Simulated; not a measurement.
**Molecular dynamics of GaH3ClF (part 1 of 3)**

GaH3ClF, computed with RKS revPBE/def2-SVP.

It belongs to a series of runs on one base structure; here: dynamics from the highest image of the converged band. Figures and captions count atoms from 1; the log counts them from 0 in places.

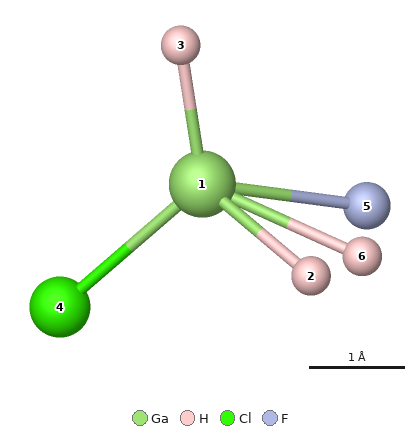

Figure 1. The input geometry (ball-and-stick view, seen at a tilt; atoms are numbered from 1 in the order of the input). Sticks mark near contacts. Bond lengths as drawn: Cl–Ga 2.17 Å, F–Ga 2.02 Å and Ga–H 1.56 to 1.86 Å.

Input file:
```yaml
crystal:
  periodic: [false, false, false]
  atoms:
    - { symbol: Ga, position_ang: [-0.053997, -0.27105, -0.109754] }
    - { symbol: H, position_ang: [-0.147758, 0.214056, 1.605259] }
    - { symbol: H, position_ang: [1.301477, -0.000134, -0.835189] }
    - { symbol: Cl, position_ang: [-2.020753, -0.124532, -1.010106] }
    - { symbol: F, position_ang: [0.025861, -1.88299, 1.099536] }
    - { symbol: H, position_ang: [-0.078331, -0.82345, 1.667555] }
basis:
  gaussian: { orbitals: def2-SVP }
hamiltonian:
  xc: revpbe
md:
  timestep: 0.5
  n_steps: 200
  ensemble: nve
  temperature: 300.0
  initial_velocities: maxwell_boltzmann
  seed: 6989
```

Hardware: 1 thread of Intel Xeon @ 2.50GHz (Skylake/Cascade Lake), 32 GiB of memory available, shared host.

Command:
```bash
dft run input.yaml --threads 1 --pin off --max-ram 2048MiB --backend cpu --events-out ev --progress --plain --runs-dir out
```

What the program printed:
```
Engine: dft, x86_64-unknown-linux-gnu
Functional definition: revPBE
  parameter kappa = 1.245
  parameter beta = 0.06672455060314922
  exchange = pbe_x(kappa = kappa, mu = beta*pi^2/3)
  correlation = pbe_c(beta = beta)
872 factors; their error is unknown
mean field evaluation 1: about -67644.7917 eV, gradient 4.2e1 eV
mean field evaluation 2: about -67633.4873 eV, gradient 9.5e1 eV
mean field evaluation 4: about -67647.3633 eV, gradient 4.1e0 eV
mean field evaluation 8: about -67647.3411 eV, gradient 1.4e-1 eV
mean field evaluation 16: about -67647.3411 eV, gradient 1.1e-5 eV
mean field -67647.34110827 eV, -2485.9939327143 hartree, gradient 1.1e-5 eV, S^2 0.000000; 0 other end points of the search recorded, 0 dependent functions left out
the calculation of the forces begins
reference -67647.34115347 eV, -2485.9939343752 hartree; 30, 30 occupied and 49, 49 virtual orbitals, 872 factors
md step     0: t =     0.00 fs  T =   300.0 K  F+E_penalty+E_count = -67647.34110827 eV  E_kin = 0.155112 eV  conserved = -67647.18599627 eV  (25 SCF iters)
these checks for a lower state are left out or cut short: starts, cluster_reference, orbital_swaps, neighbouring_geometries, increment
872 factors; their error is unknown
mean field -67647.33882475 eV, -2485.9938487964 hartree, gradient 7.2e-6 eV, S^2 0.000000; 0 other end points of the search recorded, 0 dependent functions left out
the calculation of the forces begins
reference -67647.33886994 eV, -2485.9938504572 hartree; 30, 30 occupied and 49, 49 virtual orbitals, 872 factors
md step     1: t =     0.50 fs  T =   295.6 K  F+E_penalty+E_count = -67647.33882475 eV  E_kin = 0.152860 eV  conserved = -67647.18596457 eV  (30 SCF iters)
[... from here on the SCF iterations and repeated set-up lines of each step are left out, up to the last step ...]
md step     2: t =     1.00 fs  T =   283.2 K  F+E_penalty+E_count = -67647.33231769 eV  E_kin = 0.146412 eV  conserved = -67647.18590607 eV  (30 SCF iters)
md step     3: t =     1.50 fs  T =   264.3 K  F+E_penalty+E_count = -67647.32246497 eV  E_kin = 0.136634 eV  conserved = -67647.18583068 eV  (30 SCF iters)
md step     4: t =     2.00 fs  T =   241.1 K  F+E_penalty+E_count = -67647.31042859 eV  E_kin = 0.124679 eV  conserved = -67647.18574917 eV  (30 SCF iters)
md step     5: t =     2.50 fs  T =   216.3 K  F+E_penalty+E_count = -67647.29749976 eV  E_kin = 0.111833 eV  conserved = -67647.18566713 eV  (30 SCF iters)
md step     6: t =     3.00 fs  T =   192.2 K  F+E_penalty+E_count = -67647.28497217 eV  E_kin = 0.099379 eV  conserved = -67647.18559321 eV  (30 SCF iters)
md step     7: t =     3.50 fs  T =   171.1 K  F+E_penalty+E_count = -67647.27402110 eV  E_kin = 0.088489 eV  conserved = -67647.18553217 eV  (31 SCF iters)
md step     8: t =     4.00 fs  T =   155.0 K  F+E_penalty+E_count = -67647.26561694 eV  E_kin = 0.080129 eV  conserved = -67647.18548835 eV  (30 SCF iters)
md step     9: t =     4.50 fs  T =   145.0 K  F+E_penalty+E_count = -67647.26045726 eV  E_kin = 0.074993 eV  conserved = -67647.18546431 eV  (31 SCF iters)
md step    10: t =     5.00 fs  T =   142.1 K  F+E_penalty+E_count = -67647.25892431 eV  E_kin = 0.073463 eV  conserved = -67647.18546094 eV  (30 SCF iters)
md step    11: t =     5.50 fs  T =   146.2 K  F+E_penalty+E_count = -67647.26106733 eV  E_kin = 0.075589 eV  conserved = -67647.18547836 eV  (30 SCF iters)
md step    12: t =     6.00 fs  T =   156.8 K  F+E_penalty+E_count = -67647.26660687 eV  E_kin = 0.081092 eV  conserved = -67647.18551448 eV  (30 SCF iters)
md step    13: t =     6.50 fs  T =   172.9 K  F+E_penalty+E_count = -67647.27496654 eV  E_kin = 0.089401 eV  conserved = -67647.18556577 eV  (30 SCF iters)
md step    14: t =     7.00 fs  T =   192.8 K  F+E_penalty+E_count = -67647.28533011 eV  E_kin = 0.099702 eV  conserved = -67647.18562787 eV  (30 SCF iters)
md step    15: t =     7.50 fs  T =   214.7 K  F+E_penalty+E_count = -67647.29672085 eV  E_kin = 0.111028 eV  conserved = -67647.18569240 eV  (30 SCF iters)
md step    16: t =     8.00 fs  T =   236.7 K  F+E_penalty+E_count = -67647.30811763 eV  E_kin = 0.122364 eV  conserved = -67647.18575396 eV  (26 SCF iters)
md step    17: t =     8.50 fs  T =   256.8 K  F+E_penalty+E_count = -67647.31857978 eV  E_kin = 0.132778 eV  conserved = -67647.18580157 eV  (30 SCF iters)
md step    18: t =     9.00 fs  T =   273.8 K  F+E_penalty+E_count = -67647.32740368 eV  E_kin = 0.141579 eV  conserved = -67647.18582489 eV  (30 SCF iters)
md step    19: t =     9.50 fs  T =   287.1 K  F+E_penalty+E_count = -67647.33427827 eV  E_kin = 0.148462 eV  conserved = -67647.18581578 eV  (28 SCF iters)
md step    20: t =    10.00 fs  T =   297.2 K  F+E_penalty+E_count = -67647.33941592 eV  E_kin = 0.153647 eV  conserved = -67647.18576892 eV  (28 SCF iters)
md step    21: t =    10.50 fs  T =   305.5 K  F+E_penalty+E_count = -67647.34362611 eV  E_kin = 0.157940 eV  conserved = -67647.18568598 eV  (28 SCF iters)
md step    22: t =    11.00 fs  T =   314.7 K  F+E_penalty+E_count = -67647.34828260 eV  E_kin = 0.162705 eV  conserved = -67647.18557716 eV  (29 SCF iters)
md step    23: t =    11.50 fs  T =   328.2 K  F+E_penalty+E_count = -67647.35515311 eV  E_kin = 0.169690 eV  conserved = -67647.18546306 eV  (28 SCF iters)
md step    24: t =    12.00 fs  T =   349.5 K  F+E_penalty+E_count = -67647.36608015 eV  E_kin = 0.180708 eV  conserved = -67647.18537186 eV  (28 SCF iters)
md step    25: t =    12.50 fs  T =   381.4 K  F+E_penalty+E_count = -67647.38255448 eV  E_kin = 0.197221 eV  conserved = -67647.18533303 eV  (28 SCF iters)
md step    26: t =    13.00 fs  T =   425.3 K  F+E_penalty+E_count = -67647.40527760 eV  E_kin = 0.219910 eV  conserved = -67647.18536792 eV  (27 SCF iters)
md step    27: t =    13.50 fs  T =   480.4 K  F+E_penalty+E_count = -67647.43385649 eV  E_kin = 0.248377 eV  conserved = -67647.18547918 eV  (27 SCF iters)
md step    28: t =    14.00 fs  T =   543.8 K  F+E_penalty+E_count = -67647.46678724 eV  E_kin = 0.281144 eV  conserved = -67647.18564313 eV  (28 SCF iters)
md step    29: t =    14.50 fs  T =   611.2 K  F+E_penalty+E_count = -67647.50183689 eV  E_kin = 0.316029 eV  conserved = -67647.18580808 eV  (27 SCF iters)
md step    30: t =    15.00 fs  T =   678.7 K  F+E_penalty+E_count = -67647.53681361 eV  E_kin = 0.350902 eV  conserved = -67647.18591169 eV  (27 SCF iters)
md step    31: t =    15.50 fs  T =   743.8 K  F+E_penalty+E_count = -67647.57047254 eV  E_kin = 0.384560 eV  conserved = -67647.18591237 eV  (27 SCF iters)
md step    32: t =    16.00 fs  T =   807.0 K  F+E_penalty+E_count = -67647.60306206 eV  E_kin = 0.417234 eV  conserved = -67647.18582836 eV  (27 SCF iters)
md step    33: t =    16.50 fs  T =   870.8 K  F+E_penalty+E_count = -67647.63596775 eV  E_kin = 0.450221 eV  conserved = -67647.18574646 eV  (26 SCF iters)
md step    34: t =    17.00 fs  T =   937.3 K  F+E_penalty+E_count = -67647.67040638 eV  E_kin = 0.484643 eV  conserved = -67647.18576360 eV  (27 SCF iters)
md step    35: t =    17.50 fs  T =  1006.0 K  F+E_penalty+E_count = -67647.70602681 eV  E_kin = 0.520125 eV  conserved = -67647.18590169 eV  (26 SCF iters)
md step    36: t =    18.00 fs  T =  1072.6 K  F+E_penalty+E_count = -67647.74063494 eV  E_kin = 0.554554 eV  conserved = -67647.18608060 eV  (27 SCF iters)
md step    37: t =    18.50 fs  T =  1131.9 K  F+E_penalty+E_count = -67647.77140947 eV  E_kin = 0.585227 eV  conserved = -67647.18618294 eV  (29 SCF iters)
md step    38: t =    19.00 fs  T =  1180.8 K  F+E_penalty+E_count = -67647.79667558 eV  E_kin = 0.610532 eV  conserved = -67647.18614311 eV  (29 SCF iters)
md step    39: t =    19.50 fs  T =  1220.4 K  F+E_penalty+E_count = -67647.81695130 eV  E_kin = 0.630978 eV  conserved = -67647.18597367 eV  (29 SCF iters)
md step    40: t =    20.00 fs  T =  1255.3 K  F+E_penalty+E_count = -67647.83477147 eV  E_kin = 0.649024 eV  conserved = -67647.18574746 eV  (27 SCF iters)
md step    41: t =    20.50 fs  T =  1292.1 K  F+E_penalty+E_count = -67647.85360479 eV  E_kin = 0.668056 eV  conserved = -67647.18554923 eV  (27 SCF iters)
md step    42: t =    21.00 fs  T =  1336.6 K  F+E_penalty+E_count = -67647.87651657 eV  E_kin = 0.691066 eV  conserved = -67647.18545036 eV  (28 SCF iters)
md step    43: t =    21.50 fs  T =  1391.7 K  F+E_penalty+E_count = -67647.90503845 eV  E_kin = 0.719548 eV  conserved = -67647.18549085 eV  (28 SCF iters)
md step    44: t =    22.00 fs  T =  1456.1 K  F+E_penalty+E_count = -67647.93853449 eV  E_kin = 0.752864 eV  conserved = -67647.18567033 eV  (27 SCF iters)
md step    45: t =    22.50 fs  T =  1524.7 K  F+E_penalty+E_count = -67647.97425681 eV  E_kin = 0.788325 eV  conserved = -67647.18593183 eV  (27 SCF iters)
md step    46: t =    23.00 fs  T =  1590.1 K  F+E_penalty+E_count = -67648.00828555 eV  E_kin = 0.822124 eV  conserved = -67647.18616108 eV  (27 SCF iters)
md step    47: t =    23.50 fs  T =  1646.1 K  F+E_penalty+E_count = -67648.03732274 eV  E_kin = 0.851100 eV  conserved = -67647.18622230 eV  (27 SCF iters)
md step    48: t =    24.00 fs  T =  1691.6 K  F+E_penalty+E_count = -67648.06070347 eV  E_kin = 0.874649 eV  conserved = -67647.18605431 eV  (28 SCF iters)
md step    49: t =    24.50 fs  T =  1731.8 K  F+E_penalty+E_count = -67648.08116006 eV  E_kin = 0.895388 eV  conserved = -67647.18577195 eV  (28 SCF iters)
md step    50: t =    25.00 fs  T =  1774.2 K  F+E_penalty+E_count = -67648.10295938 eV  E_kin = 0.917327 eV  conserved = -67647.18563283 eV  (28 SCF iters)
md step    51: t =    25.50 fs  T =  1822.5 K  F+E_penalty+E_count = -67648.12810960 eV  E_kin = 0.942306 eV  conserved = -67647.18580334 eV  (27 SCF iters)
md step    52: t =    26.00 fs  T =  1871.8 K  F+E_penalty+E_count = -67648.15396087 eV  E_kin = 0.967784 eV  conserved = -67647.18617716 eV  (27 SCF iters)
md step    53: t =    26.50 fs  T =  1911.4 K  F+E_penalty+E_count = -67648.17477269 eV  E_kin = 0.988296 eV  conserved = -67647.18647700 eV  (27 SCF iters)
md step    54: t =    27.00 fs  T =  1932.7 K  F+E_penalty+E_count = -67648.18581654 eV  E_kin = 0.999307 eV  conserved = -67647.18650988 eV  (26 SCF iters)
md step    55: t =    27.50 fs  T =  1934.2 K  F+E_penalty+E_count = -67648.18635820 eV  E_kin = 1.000077 eV  conserved = -67647.18628158 eV  (27 SCF iters)
md step    56: t =    28.00 fs  T =  1922.1 K  F+E_penalty+E_count = -67648.17971257 eV  E_kin = 0.993783 eV  conserved = -67647.18592947 eV  (27 SCF iters)
md step    57: t =    28.50 fs  T =  1906.3 K  F+E_penalty+E_count = -67648.17122122 eV  E_kin = 0.985611 eV  conserved = -67647.18561005 eV  (27 SCF iters)
md step    58: t =    29.00 fs  T =  1896.1 K  F+E_penalty+E_count = -67648.16579822 eV  E_kin = 0.980360 eV  conserved = -67647.18543792 eV  (27 SCF iters)
md step    59: t =    29.50 fs  T =  1896.6 K  F+E_penalty+E_count = -67648.16608329 eV  E_kin = 0.980617 eV  conserved = -67647.18546579 eV  (27 SCF iters)
md step    60: t =    30.00 fs  T =  1906.9 K  F+E_penalty+E_count = -67648.17159939 eV  E_kin = 0.985922 eV  conserved = -67647.18567699 eV  (27 SCF iters)
md step    61: t =    30.50 fs  T =  1920.7 K  F+E_penalty+E_count = -67648.17906671 eV  E_kin = 0.993090 eV  conserved = -67647.18597709 eV  (27 SCF iters)
md step    62: t =    31.00 fs  T =  1929.7 K  F+E_penalty+E_count = -67648.18395099 eV  E_kin = 0.997745 eV  conserved = -67647.18620637 eV  (27 SCF iters)
md step    63: t =    31.50 fs  T =  1927.8 K  F+E_penalty+E_count = -67648.18295702 eV  E_kin = 0.996749 eV  conserved = -67647.18620847 eV  (28 SCF iters)
md step    64: t =    32.00 fs  T =  1915.4 K  F+E_penalty+E_count = -67648.17630703 eV  E_kin = 0.990342 eV  conserved = -67647.18596525 eV  (28 SCF iters)
md step    65: t =    32.50 fs  T =  1899.6 K  F+E_penalty+E_count = -67648.16783644 eV  E_kin = 0.982159 eV  conserved = -67647.18567788 eV  (27 SCF iters)
md step    66: t =    33.00 fs  T =  1888.2 K  F+E_penalty+E_count = -67648.16188946 eV  E_kin = 0.976258 eV  conserved = -67647.18563153 eV  (27 SCF iters)
md step    67: t =    33.50 fs  T =  1882.4 K  F+E_penalty+E_count = -67648.15916000 eV  E_kin = 0.973259 eV  conserved = -67647.18590116 eV  (27 SCF iters)
md step    68: t =    34.00 fs  T =  1874.8 K  F+E_penalty+E_count = -67648.15562314 eV  E_kin = 0.969361 eV  conserved = -67647.18626259 eV  (27 SCF iters)
md step    69: t =    34.50 fs  T =  1855.5 K  F+E_penalty+E_count = -67648.14579555 eV  E_kin = 0.959366 eV  conserved = -67647.18642951 eV  (27 SCF iters)
md step    70: t =    35.00 fs  T =  1819.4 K  F+E_penalty+E_count = -67648.12701351 eV  E_kin = 0.940714 eV  conserved = -67647.18629990 eV  (28 SCF iters)
md step    71: t =    35.50 fs  T =  1770.0 K  F+E_penalty+E_count = -67648.10111326 eV  E_kin = 0.915139 eV  conserved = -67647.18597384 eV  (27 SCF iters)
md step    72: t =    36.00 fs  T =  1716.4 K  F+E_penalty+E_count = -67648.07307795 eV  E_kin = 0.887459 eV  conserved = -67647.18561908 eV  (28 SCF iters)
md step    73: t =    36.50 fs  T =  1669.2 K  F+E_penalty+E_count = -67648.04843692 eV  E_kin = 0.863059 eV  conserved = -67647.18537778 eV  (28 SCF iters)
md step    74: t =    37.00 fs  T =  1635.6 K  F+E_penalty+E_count = -67648.03100326 eV  E_kin = 0.845680 eV  conserved = -67647.18532335 eV  (26 SCF iters)
md step    75: t =    37.50 fs  T =  1617.3 K  F+E_penalty+E_count = -67648.02166383 eV  E_kin = 0.836207 eV  conserved = -67647.18545724 eV  (27 SCF iters)
md step    76: t =    38.00 fs  T =  1610.4 K  F+E_penalty+E_count = -67648.01834624 eV  E_kin = 0.832635 eV  conserved = -67647.18571078 eV  (27 SCF iters)
md step    77: t =    38.50 fs  T =  1607.6 K  F+E_penalty+E_count = -67648.01715888 eV  E_kin = 0.831211 eV  conserved = -67647.18594781 eV  (26 SCF iters)
md step    78: t =    39.00 fs  T =  1602.5 K  F+E_penalty+E_count = -67648.01456571 eV  E_kin = 0.828560 eV  conserved = -67647.18600570 eV  (27 SCF iters)
md step    79: t =    39.50 fs  T =  1593.8 K  F+E_penalty+E_count = -67648.00985563 eV  E_kin = 0.824054 eV  conserved = -67647.18580175 eV  (26 SCF iters)
md step    80: t =    40.00 fs  T =  1587.5 K  F+E_penalty+E_count = -67648.00624412 eV  E_kin = 0.820786 eV  conserved = -67647.18545816 eV  (27 SCF iters)
md step    81: t =    40.50 fs  T =  1593.0 K  F+E_penalty+E_count = -67648.00890071 eV  E_kin = 0.823630 eV  conserved = -67647.18527103 eV  (26 SCF iters)
md step    82: t =    41.00 fs  T =  1615.1 K  F+E_penalty+E_count = -67648.02054627 eV  E_kin = 0.835095 eV  conserved = -67647.18545139 eV  (26 SCF iters)
md step    83: t =    41.50 fs  T =  1648.9 K  F+E_penalty+E_count = -67648.03841576 eV  E_kin = 0.852524 eV  conserved = -67647.18589203 eV  (26 SCF iters)
md step    84: t =    42.00 fs  T =  1681.7 K  F+E_penalty+E_count = -67648.05579893 eV  E_kin = 0.869515 eV  conserved = -67647.18628428 eV  (26 SCF iters)
md step    85: t =    42.50 fs  T =  1702.4 K  F+E_penalty+E_count = -67648.06660722 eV  E_kin = 0.880200 eV  conserved = -67647.18640760 eV  (26 SCF iters)
md step    86: t =    43.00 fs  T =  1706.8 K  F+E_penalty+E_count = -67648.06876719 eV  E_kin = 0.882504 eV  conserved = -67647.18626287 eV  (25 SCF iters)
md step    87: t =    43.50 fs  T =  1698.9 K  F+E_penalty+E_count = -67648.06437375 eV  E_kin = 0.878385 eV  conserved = -67647.18598866 eV  (26 SCF iters)
md step    88: t =    44.00 fs  T =  1686.4 K  F+E_penalty+E_count = -67648.05765423 eV  E_kin = 0.871920 eV  conserved = -67647.18573470 eV  (26 SCF iters)
md step    89: t =    44.50 fs  T =  1676.9 K  F+E_penalty+E_count = -67648.05260635 eV  E_kin = 0.867006 eV  conserved = -67647.18560038 eV  (26 SCF iters)
```

The revPBE/def2-SVP dynamics run behind this (6 atoms in its input) needed 5.7 min on one thread of Intel Xeon Platinum 8259CL (Skylake/Cascade Lake). The machine was shared, so the time is rough. The program was a development build.
